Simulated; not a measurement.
# Glassy 76SiO2-24MgO (mol %) (94 atoms): a short ab initio trajectory, part 2 of 3

Wanted: a short trajectory of glassy 76SiO2-24MgO (mol %) (94 atoms) with its pair distributions.

Kohn-Sham DFT, RPBE, PAW (set soft_2), plane waves.

The cell: 26 Si, 8 Mg and 60 O. The quench rate of 50 K/ps is many orders above laboratory rates. The network of bonds at the start is that of the classical potential that made the cell. Sampling is at Γ alone, for a cell whose shortest periodic width is 11 Å.

So far. Step 2 (Single point at the start): Neighbours are counted within 2.08 Å (O-Si), 2.52 Å (O-Mg).

### Step 3. Dynamics at 900 K

A Nosé–Hoover thermostat steers the temperature while disturbing the dynamics little. The time step is 1.0 fs.

File input.yaml:

```yaml
crystal:
  lattice:
    - [10.79285, 0.0, 0.0]
    - [0.0, 10.79285, 0.0]
    - [0.0, 0.0, 10.79285]
  atoms:
    [... the 94 atom lines of step 2 ...]
kpoints:
  mp_grid: { grid: [1, 1, 1] }
hamiltonian:
  xc: rpbe
scf:
  occupations: { method: fermi_dirac, width: 0.078 }
output:
  forces: true
md:
  timestep: 1.0
  n_steps: 190
  ensemble: nvt_nose_hoover
  temperature: 900
  initial_velocities: maxwell_boltzmann
  seed: 4711
```

The run is started by

```bash
$ dft run input.yaml --threads 4 --pin off --max-ram 8192MiB --backend cpu --events-out ev --progress --plain --runs-dir out
```

Numbers of over 12 decimals in the logs are rounded to 6 here.

Output:

```text
Warning: md: disabling space-group detection — thermal motion breaks the input geometry's symmetry, so no spatial operation reduces the k-mesh or symmetrises the density; time reversal is kept, so that k and −k are solved as one point where they differ and the mesh holds both, and exact exchange and, on two spinor components, a DFT+U term hold to it where the run has them: [...]
[...]
Crystal: 94 atoms, lattice volume = 1257.212 Å³
Basis set: ecut = 420 eV, 24573 PW (Γ), exchange–correlation on 150×150×150 points (8 copies of the dense FFT grid, shifted against one another)
Bands: 366, of which v1, the nominal top of the filled ones, is band 272 counted from 1 (271 counted from 0)
Symmetry: 1 space group operations
k-points: 1
[...]
SCF iter   1: F=—  HF=-66268.988444 eV  |F-HF|=—  |Δ(HF+E_count)|=         —  Δρ=4.33e-3  dr2=2.93e-1  ethr=1.77e-3  ⟨swp⟩=5.0  Hψ=1560  notcnv=0  defer=80
[...]
SCF iter   9: F=-66268.947253 eV  HF=-66268.947253 eV  |F-HF|=7.72e-8  |Δ(HF+E_count)|=   6.11e-7  Δρ=2.58e-6  dr2=8.82e-8  ethr=1.73e-11  ⟨swp⟩=3.0  Hψ=1434  notcnv=0
SCF 1 converged in 9 iterations: F = -66268.947253 eV  dr2 = 8.82e-8
[...]
md step     0: t =     0.00 fs  T =   900.0 K  F+E_penalty+E_count = -66268.94725302 eV  E_kin = 10.819062 eV  conserved = -66258.12819111 eV  (9 SCF iters)
[... from here on, the SCF cycles and remarks between the steps are left out ...]
md step     1: t =     1.00 fs  T =   878.0 K  F+E_penalty+E_count = -66268.68210212 eV  E_kin = 10.555128 eV  conserved = -66258.12698059 eV  (9 SCF iters)
md step     2: t =     2.00 fs  T =   849.3 K  F+E_penalty+E_count = -66268.33438615 eV  E_kin = 10.209996 eV  conserved = -66258.12445506 eV  (8 SCF iters)
md step     3: t =     3.00 fs  T =   817.1 K  F+E_penalty+E_count = -66267.94368672 eV  E_kin = 9.822974 eV  conserved = -66258.12094739 eV  (9 SCF iters)
md step     4: t =     4.00 fs  T =   785.9 K  F+E_penalty+E_count = -66267.56420391 eV  E_kin = 9.447622 eV  conserved = -66258.11715690 eV  (8 SCF iters)
md step     5: t =     5.00 fs  T =   760.4 K  F+E_penalty+E_count = -66267.25393729 eV  E_kin = 9.141108 eV  conserved = -66258.11396687 eV  (5 SCF iters)
md step     6: t =     6.00 fs  T =   744.6 K  F+E_penalty+E_count = -66267.06105862 eV  E_kin = 8.950851 eV  conserved = -66258.11217141 eV  (4 SCF iters)
md step     7: t =     7.00 fs  T =   740.6 K  F+E_penalty+E_count = -66267.01177335 eV  E_kin = 8.902661 eV  conserved = -66258.11219818 eV  (4 SCF iters)
md step     8: t =     8.00 fs  T =   748.2 K  F+E_penalty+E_count = -66267.10375019 eV  E_kin = 8.994297 eV  conserved = -66258.11397941 eV  (3 SCF iters)
md step     9: t =     9.00 fs  T =   765.0 K  F+E_penalty+E_count = -66267.30710725 eV  E_kin = 9.196395 eV  conserved = -66258.11700915 eV  (3 SCF iters)
md step    10: t =    10.00 fs  T =   786.9 K  F+E_penalty+E_count = -66267.57202717 eV  E_kin = 9.459863 eV  conserved = -66258.12055617 eV  (8 SCF iters)
md step    11: t =    11.00 fs  T =   809.1 K  F+E_penalty+E_count = -66267.84001363 eV  E_kin = 9.726919 eV  conserved = -66258.12388540 eV  (4 SCF iters)
md step    12: t =    12.00 fs  T =   827.1 K  F+E_penalty+E_count = -66268.05541950 eV  E_kin = 9.942457 eV  conserved = -66258.12641362 eV  (4 SCF iters)
md step    13: t =    13.00 fs  T =   837.1 K  F+E_penalty+E_count = -66268.17481305 eV  E_kin = 10.063365 eV  conserved = -66258.12777367 eV  (4 SCF iters)
md step    14: t =    14.00 fs  T =   837.2 K  F+E_penalty+E_count = -66268.17301258 eV  E_kin = 10.064550 eV  conserved = -66258.12782669 eV  (4 SCF iters)
md step    15: t =    15.00 fs  T =   827.0 K  F+E_penalty+E_count = -66268.04544649 eV  E_kin = 9.941313 eV  conserved = -66258.12666298 eV  (4 SCF iters)
md step    16: t =    16.00 fs  T =   807.6 K  F+E_penalty+E_count = -66267.80695229 eV  E_kin = 9.708197 eV  conserved = -66258.12456183 eV  (3 SCF iters)
md step    17: t =    17.00 fs  T =   781.5 K  F+E_penalty+E_count = -66267.48747033 eV  E_kin = 9.394724 eV  conserved = -66258.12193975 eV  (3 SCF iters)
md step    18: t =    18.00 fs  T =   751.9 K  F+E_penalty+E_count = -66267.12553807 eV  E_kin = 9.038981 eV  conserved = -66258.11926864 eV  (4 SCF iters)
md step    19: t =    19.00 fs  T =   722.1 K  F+E_penalty+E_count = -66266.76094385 eV  E_kin = 8.680364 eV  conserved = -66258.11697038 eV  (4 SCF iters)
md step    20: t =    20.00 fs  T =   694.9 K  F+E_penalty+E_count = -66266.42810157 eV  E_kin = 8.353041 eV  conserved = -66258.11533082 eV  (8 SCF iters)
md step    21: t =    21.00 fs  T =   672.3 K  F+E_penalty+E_count = -66266.15150830 eV  E_kin = 8.081450 eV  conserved = -66258.11445242 eV  (4 SCF iters)
md step    22: t =    22.00 fs  T =   655.4 K  F+E_penalty+E_count = -66265.94397412 eV  E_kin = 7.878519 eV  conserved = -66258.11426517 eV  (4 SCF iters)
md step    23: t =    23.00 fs  T =   644.4 K  F+E_penalty+E_count = -66265.80744885 eV  E_kin = 7.746415 eV  conserved = -66258.11460080 eV  (4 SCF iters)
[...]
md step   183: t =   183.00 fs  T =   804.4 K  F+E_penalty+E_count = -66265.04097771 eV  E_kin = 9.670408 eV  conserved = -66258.11218273 eV  (4 SCF iters)
md step   184: t =   184.00 fs  T =   840.2 K  F+E_penalty+E_count = -66265.46271164 eV  E_kin = 10.099864 eV  conserved = -66258.11585989 eV  (4 SCF iters)
md step   185: t =   185.00 fs  T =   876.5 K  F+E_penalty+E_count = -66265.89122234 eV  E_kin = 10.536690 eV  conserved = -66258.11940550 eV  (4 SCF iters)
md step   186: t =   186.00 fs  T =   908.8 K  F+E_penalty+E_count = -66266.26960513 eV  E_kin = 10.924434 eV  conserved = -66258.12225865 eV  (4 SCF iters)
md step   187: t =   187.00 fs  T =   933.1 K  F+E_penalty+E_count = -66266.55147543 eV  E_kin = 11.216906 eV  conserved = -66258.12406002 eV  (3 SCF iters)
md step   188: t =   188.00 fs  T =   947.0 K  F+E_penalty+E_count = -66266.70675607 eV  E_kin = 11.383959 eV  conserved = -66258.12469263 eV  (4 SCF iters)
md step   189: t =   189.00 fs  T =   949.5 K  F+E_penalty+E_count = -66266.72386495 eV  E_kin = 11.413743 eV  conserved = -66258.12424470 eV  (4 SCF iters)
md step   190: t =   190.00 fs  T =   941.0 K  F+E_penalty+E_count = -66266.60871314 eV  E_kin = 11.311809 eV  conserved = -66258.12292891 eV  (9 SCF iters)
SCF converged after 9 iterations
Free energy (F): -66266.608713 eV
[...]
Internal energy: -66266.608713 eV  (E = F + TS)
E sigma→0 (E₀):  -66266.608713 eV
Fermi energy:    5.574911 eV
[...]
--- Forces (eV/Å), atoms counted from 1 ---
  atom   1  Si    -0.76485009    -0.62397677    -0.34769832
  atom   2  Si    -0.69821030    -0.79173135    -3.52633352
  atom   3  Si     0.26149768     0.20273693     1.31516261
  atom   4  Si     2.13241110     2.33472351     1.32860957
  atom   5  Si     1.68216730    -0.16402552    -2.42189496
  atom   6  Si    -1.80621803    -1.63150068    -0.58859317
  atom   7  Si    -0.02641742     0.31954725     1.65716597
  atom   8  Si     1.21752839    -2.33868467    -0.54750971
  atom   9  Si    -2.47695024    -1.25128300    -1.00683349
  atom  10  Si    -0.05685061     0.22712904     0.55869294
  atom  11  Si     0.91427764     1.05999540    -0.03638989
  atom  12  Si     3.10408177    -0.24006811    -0.04252562
  atom  13  Si    -0.93141594    -1.41203191    -3.21167525
  atom  14  Si    -2.06246061     1.49426657     1.32654954
[...]
atom  93  O     -1.05165009    -0.40614779    -0.00402168
  atom  94  O      1.28367918    -1.20689931    -0.44333071
  max |Σ_I F_I| component: 1.13e-4 eV/Å
--- MD trajectory: 190 steps, t = 0.0 → 190.0 fs ---
  final state: T = 941.0 K   F+E_penalty+E_count = -66266.60871314 eV   E_kin = 11.311809 eV
  conserved energy: peak-to-peak 2.166e-2 eV (2.304e-4 eV/atom) over 190.0 fs
```

The job ended after 27 min (4 threads of Intel Xeon Platinum 8375C at 2.90GHz (Ice Lake), shared host; peak memory 1.7 GiB; 1.5 h of CPU time).

The program notes that it switched symmetry off.

The trajectory, sampled:

| time (fs) | T (K) | potential (meV/atom) | conserved (meV/atom) |
| --- | --- | --- | --- |
| 0.0 | 900 | 0.0 | 0.00 |
| 13.0 | 837 | 8.2 | 0.00 |
| 25.0 | 638 | 34.4 | 0.13 |
| 38.0 | 606 | 39.6 | 0.15 |
| 51.0 | 859 | 9.5 | 0.06 |
| 63.0 | 778 | 22.7 | 0.13 |
| 76.0 | 853 | 16.2 | 0.11 |
| 89.0 | 881 | 15.9 | 0.08 |
| 101.0 | 872 | 19.8 | 0.06 |
| 114.0 | 737 | 39.7 | 0.13 |
| 127.0 | 840 | 29.0 | 0.10 |
| 139.0 | 870 | 27.3 | 0.09 |
| 152.0 | 829 | 34.5 | 0.14 |
| 165.0 | 809 | 38.8 | 0.18 |
| 177.0 | 788 | 43.0 | 0.16 |
| 190.0 | 941 | 24.9 | 0.06 |

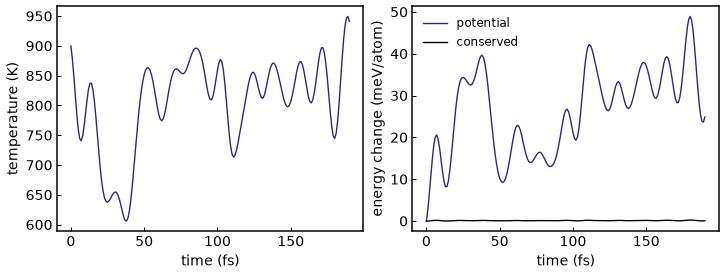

Temperature and energies against time.

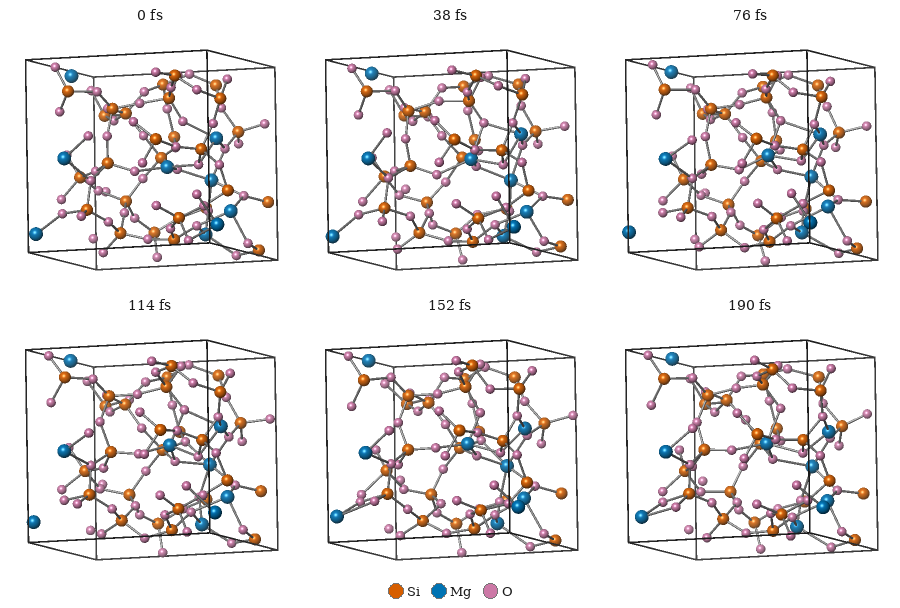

6 frames of the run. Bonds to atoms that aren't drawn are left out.

Mean square displacement from the first frame to the last: Si 0.090 Å², Mg 0.45 Å², O 0.21 Å².

The mean square displacement by time lag:

| time lag (fs) | Mg (Å²) | O (Å²) | Si (Å²) |
| --- | --- | --- | --- |
| 1.0 | 8.3e-5 | 1.2e-4 | 7.2e-5 |
| 12.0 | 0.0114 | 0.0153 | 0.00855 |
| 20.0 | 0.0294 | 0.0342 | 0.0179 |
| 32.0 | 0.0640 | 0.0631 | 0.0276 |
| 44.0 | 0.0994 | 0.0933 | 0.0351 |
| 51.0 | 0.118 | 0.109 | 0.0403 |
| 63.0 | 0.148 | 0.130 | 0.0506 |
| 75.0 | 0.172 | 0.151 | 0.0619 |
| 83.0 | 0.186 | 0.165 | 0.0685 |
| 95.0 | 0.205 | 0.181 | 0.0771 |

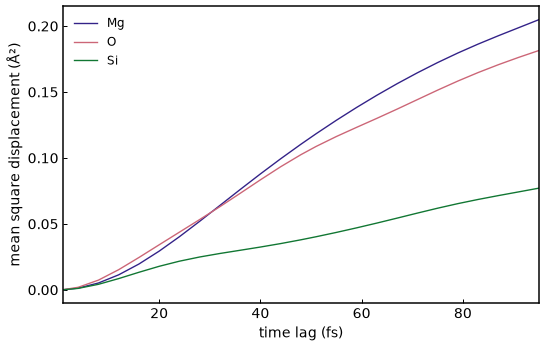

Mean square displacement against time lag.

Over the second half of 190 fs the temperature averages 829 K with swings of 50 K r.m.s. The conserved energy stays within 0.23 meV/atom, peak to peak. From first frame to last Mg has the largest mean square displacement, 0.45 Å² at the end; the farthest move is 0.95 Å. The count of bonds goes from 133 in the first frame to 134 in the last, by one set of cutoffs: 2 pairs passed out of them and 3 came within. The run spans 0.19 ps, too short for its means to be equilibrium values.

### Step 4. Local order late in the run

The g(r) is a mean over the second half; what follows it is taken at the last frame.

Bonds before and after, by the cutoffs listed below:

| pair | bonds before | bonds after | mean before (Å) | mean after (Å) | spread before (Å) | spread after (Å) |
| --- | --- | --- | --- | --- | --- | --- |
| O-Si | 104 | 104 | 1.621 | 1.652 | 0.047 | 0.069 |
| O-Mg | 29 | 30 | 2.046 | 2.063 | 0.113 | 0.152 |

Density 2.49 g/cm³, 13.37 Å³ an atom.

Mean of 13 frames. Pair distribution functions g(r), in bins of 0.2 Å:

| r (Å) | total | O-O | O-Si | O-Mg | Si-Si | Si-Mg | Mg-Mg |
| --- | --- | --- | --- | --- | --- | --- | --- |
| 1.50 | 0.98 | 0.00 | 2.78 | 0.00 | 0.00 | 0.00 | 0.00 |
| 1.70 | 3.28 | 0.00 | 9.21 | 0.23 | 0.00 | 0.00 | 0.00 |
| 1.90 | 0.40 | 0.00 | 0.22 | 2.96 | 0.00 | 0.00 | 0.00 |
| 2.10 | 0.35 | 0.00 | 0.00 | 3.23 | 0.00 | 0.00 | 0.00 |
| 2.30 | 0.15 | 0.13 | 0.00 | 0.90 | 0.00 | 0.00 | 0.00 |
| 2.50 | 0.77 | 1.81 | 0.00 | 0.32 | 0.00 | 0.03 | 0.00 |
| 2.70 | 1.42 | 3.19 | 0.02 | 0.60 | 0.27 | 0.48 | 0.00 |
| 2.90 | 0.90 | 1.48 | 0.15 | 0.53 | 1.71 | 1.20 | 0.41 |
| 3.10 | 0.94 | 0.87 | 0.42 | 0.50 | 3.84 | 1.63 | 1.52 |
| 3.30 | 0.88 | 0.85 | 0.65 | 0.60 | 1.07 | 3.01 | 2.08 |
| 3.50 | 0.84 | 0.77 | 0.97 | 0.72 | 0.01 | 1.79 | 2.86 |
| 3.70 | 1.02 | 0.80 | 1.47 | 1.19 | 0.10 | 0.62 | 1.89 |
| 3.90 | 1.19 | 0.68 | 1.80 | 1.55 | 0.61 | 0.95 | 1.34 |
| 4.10 | 1.21 | 0.75 | 1.82 | 1.38 | 0.82 | 0.76 | 0.77 |
| 4.30 | 1.09 | 0.74 | 1.46 | 1.33 | 1.17 | 0.82 | 0.64 |
| 4.50 | 0.95 | 0.85 | 0.91 | 1.29 | 1.27 | 0.93 | 0.83 |
| 4.70 | 1.02 | 1.18 | 0.72 | 1.06 | 1.44 | 1.00 | 0.71 |
| 4.90 | 1.04 | 1.35 | 0.68 | 0.93 | 1.33 | 0.98 | 0.40 |
| 5.10 | 1.06 | 1.32 | 0.74 | 0.99 | 1.07 | 1.23 | 0.69 |
| 5.30 | 1.00 | 1.15 | 0.88 | 0.75 | 1.04 | 1.19 | 0.43 |

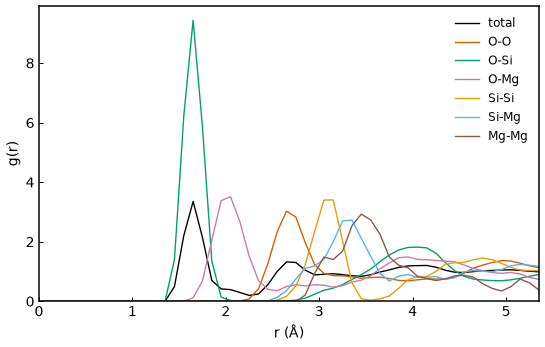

Pair distribution functions, lightly smoothed.

Bonds by pair of elements; cutoffs follow the first minimum of g(r), held within bounds set by covalent radii, and pairs that aren't listed don't count as bonded:

| pair A-B | cutoff (Å) | bonds | mean length (Å) | spread (Å) | shortest (Å) | B about A | A about B |
| --- | --- | --- | --- | --- | --- | --- | --- |
| O-Si | 2.16 | 104 | 1.65 | 0.069 | 1.50 | 1.73 | 4 |
| O-Mg | 2.52 | 30 | 2.06 | 0.152 | 1.81 | 0.5 | 3.75 |

How many atoms have how many bonded neighbours:

| element | mean | 2 | 3 | 4 |
| --- | --- | --- | --- | --- |
| Mg | 3.75 | 0 | 2 | 6 |
| O | 2.23 | 46 | 14 | 0 |
| Si | 4 | 0 | 0 | 26 |

Bond angles, per cent of each kind in bins of 5°:

| angle (°) | O-Si-O | Si-O-Si | O-Mg-O | Mg-O-Si |
| --- | --- | --- | --- | --- |
| 65–70 | 0.0 | 0.0 | 4.8 | 0.0 |
| 70–75 | 0.0 | 0.0 | 2.4 | 0.0 |
| 75–80 | 0.0 | 0.0 | 4.8 | 0.0 |
| 80–85 | 0.0 | 0.0 | 2.4 | 0.0 |
| 85–90 | 1.3 | 0.0 | 4.8 | 2.7 |
| 90–95 | 3.9 | 0.0 | 9.5 | 5.4 |
| 95–100 | 9.0 | 0.0 | 11.9 | 8.1 |
| 100–105 | 14.1 | 0.0 | 7.1 | 8.1 |
| 105–110 | 25.0 | 0.0 | 9.5 | 5.4 |
| 110–115 | 24.4 | 4.5 | 7.1 | 8.1 |
| 115–120 | 14.1 | 2.3 | 9.5 | 16.2 |
| 120–125 | 5.1 | 13.6 | 9.5 | 8.1 |
| 125–130 | 2.6 | 4.5 | 0.0 | 10.8 |
| 130–135 | 0.6 | 15.9 | 0.0 | 8.1 |
| 135–140 | 0.0 | 13.6 | 0.0 | 2.7 |
| 140–145 | 0.0 | 9.1 | 7.1 | 0.0 |
| 145–150 | 0.0 | 13.6 | 2.4 | 5.4 |
| 150–155 | 0.0 | 9.1 | 0.0 | 5.4 |
| 155–160 | 0.0 | 4.5 | 0.0 | 2.7 |
| 160–165 | 0.0 | 6.8 | 4.8 | 2.7 |
| 165–170 | 0.0 | 0.0 | 2.4 | 0.0 |
| 170–175 | 0.0 | 2.3 | 0.0 | 0.0 |

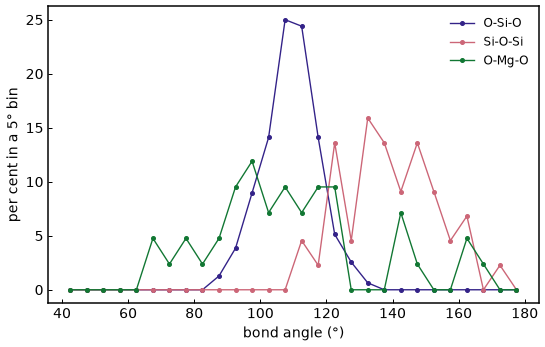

Distributions of the most common bond angles.

Bond angles (no mean is given where the spread exceeds 20°):

| angle | count | mean (°) | spread (°) |
| --- | --- | --- | --- |
| O-Si-O | 156 | 109 | 8.3 |
| Si-O-Si | 44 | 139 | 14.2 |
| O-Mg-O | 42 | - | - |
| Mg-O-Si | 37 | 121 | 18.7 |
| Mg-O-Mg | 7 | 115 | 6.9 |

Oxygen atoms by the number of network formers (Si, P, Ge, B, Al, As, Ga) bound to them:

| network formers bound to O | O atoms | per cent |
| --- | --- | --- |
| 0 | 0 | 0 |
| 1 | 16 | 26.7 |
| 2 | 44 | 73.3 |

Network units: each former by its oxygen neighbours and how many of them bridge to another former:

| former | O neighbours | bridging O | atoms |
| --- | --- | --- | --- |
| Si | 4 | 1 | 1 |
| Si | 4 | 3 | 13 |
| Si | 4 | 4 | 12 |

Bond length by coordination (bonds to H left out):

| element | coordination | atoms | mean bond length (Å) |
| --- | --- | --- | --- |
| Mg | 3 | 2 | 2.05 |
| Mg | 4 | 6 | 2.07 |
| O | 2 | 46 | 1.67 |
| O | 3 | 14 | 1.90 |

Rings of the network by King's shortest-path rule, up to 12 atoms, one path for each pair of neighbours; H, halogens, alkali and alkaline-earth atoms are left out, and the last column divides by all other atoms, bonded or not:

| ring size (atoms) | rings | per network atom |
| --- | --- | --- |
| 8 | 4 | 0.047 |
| 10 | 4 | 0.047 |
| 12 | 8 | 0.093 |

First main peaks of g(r), for some of the pairs, lie near 2.7 Å (O-O), 1.6 Å (O-Si), 2.0 Å (O-Mg), 3.1 Å (Si-Si), 3.3 Å (Si-Mg) and 3.5 Å (Mg-Mg). Counting bonds as in the table, 75 % of Mg atoms have 4, 77 % of O atoms have 2 and all Si atoms have 4 bonded neighbours. The O-Si-O angle averages 109° with a spread of 8°. 73 % of the oxygens bridge two formers (Si) and 27 % are non-bridging. The commonest Si unit has 4 oxygens, 3 of them shared with other formers (13 of 26 atoms). Rings of 12 atoms are the most common (50 % of those counted); sizes run from 8 to 12, where the search stops.

[end of part 2 of 3]

[Logs are printed without paths, hosts, clocks, repeated set-up lines and the standing remarks that a program may print on its own settings, such as how far it seeks lower states.]

[Hosts, paths, dates, database ids (printed as entryN), source tags and the programs' standing remarks are cut or masked in the printed files.]
